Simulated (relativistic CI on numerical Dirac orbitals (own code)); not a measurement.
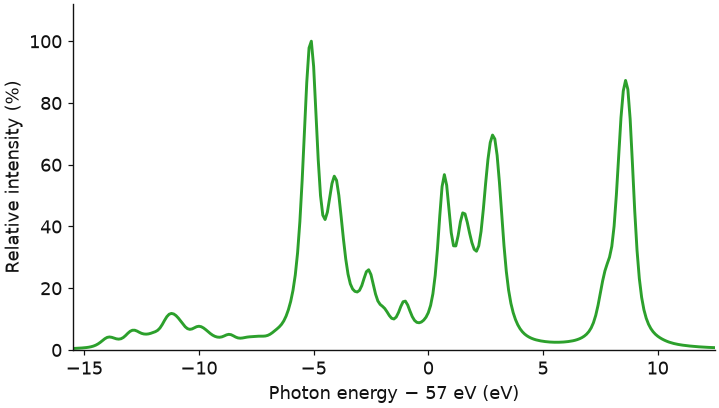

M₂,₃ X-ray absorption of Cr³⁺, [Ar] 3d³, in a field of D4h symmetry with 10Dq = 19,900, Ds = 1,710, Dt = 30 cm⁻¹. Multiplet model: relativistic Dirac–Coulomb–Breit theory, one configuration a step, Slater integrals scaled by 1, 300 K, Voigt broadening (Lorentzian 0.48 eV, Gaussian 0.3 eV full widths), computed with a radial Dirac CI code.

Question: Give the peaks, the centroid and the ground-state spin.

Answer: The main maxima lie at 45.8 eV (12), 47.0 eV (8), 51.9 eV (100), 52.9 eV (56), 54.4 eV (26), 56.0 eV (16), 57.7 eV (57), 58.5 eV (44), 59.8 eV (70) and 65.6 eV (87), heights in % of the largest; the centroid is at 57.0 eV. The ground state has S = 1.50.

Known limits: free-ion energies, so absolute edge positions are off by a few eV from solids; core and valence shell share one n, so the strongest features autoionise and are far broader and can lie several eV off in experiment.
